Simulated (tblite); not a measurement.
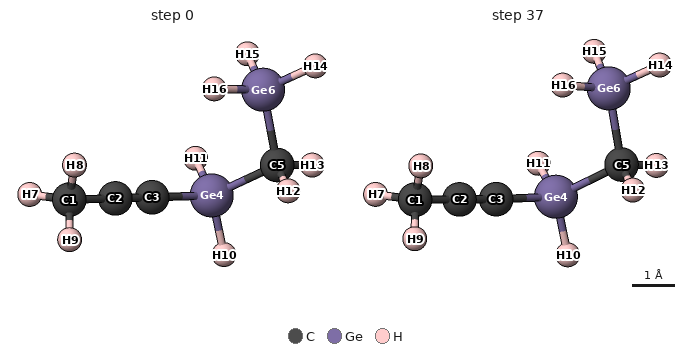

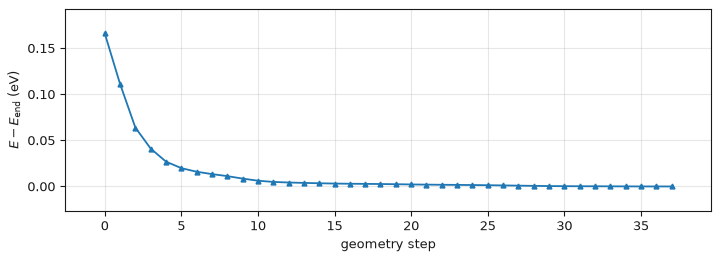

First and last geometry of a relaxation of C$_{4}$H$_{10}$Ge$_{2}$, with the history of the run. Style: ball-and-stick. Shown from a free direction.

The calculation used tblite, GFN2-xTB geometry optimisation, gas phase. 

> Read the history and describe the run.

It converged. Over 37 geometry steps the energy falls by 0.166 eV. The atom that moves furthest after the best rigid fit is H11 (0.14 Å). Largest moves by element: H 0.14 Å, C 0.07 Å, Ge 0.05 Å. Some distances before and after: Ge4–H11 1.560 → 1.503 Å, Ge6–H15 1.550 → 1.495 Å, Ge6–H14 1.542 → 1.501 Å, Ge4–H10 1.546 → 1.509 Å. Bond angles that change, for instance: C5–Ge4–H11 108.9° → 111.8°, H14–Ge6–H15 109.7° → 107.3°, Ge4–C5–Ge6 110.0° → 112.2°.

| step | E − E(0), eV |
| --- | --- |
| 0 | 0.0000 |
| 1 | -0.0549 |
| 2 | -0.1023 |
| 3 | -0.1251 |
| 4 | -0.1393 |
| 5 | -0.1463 |
| 6 | -0.1503 |
| 7 | -0.1528 |
| 8 | -0.1550 |
| 9 | -0.1577 |
| 10 | -0.1600 |
| 11 | -0.1613 |
| 13 | -0.1624 |
| 14 | -0.1627 |
| 16 | -0.1633 |
| 17 | -0.1634 |
| 19 | -0.1638 |
| 20 | -0.1640 |
| 21 | -0.1642 |
| 23 | -0.1645 |
| 24 | -0.1647 |
| 26 | -0.1651 |
| 27 | -0.1653 |
| 28 | -0.1656 |
| 30 | -0.1659 |
| 31 | -0.1660 |
| 33 | -0.1661 |
| 34 | -0.1661 |
| 36 | -0.1662 |
| 37 | -0.1662 |

Cost: the GFN2-xTB geometry optimisation behind this (16 atoms in its input) needed 0.25 s (wall time) on one thread of Arm Neoverse V1, with a peak memory of 0.18 GiB. The host was shared with other jobs.
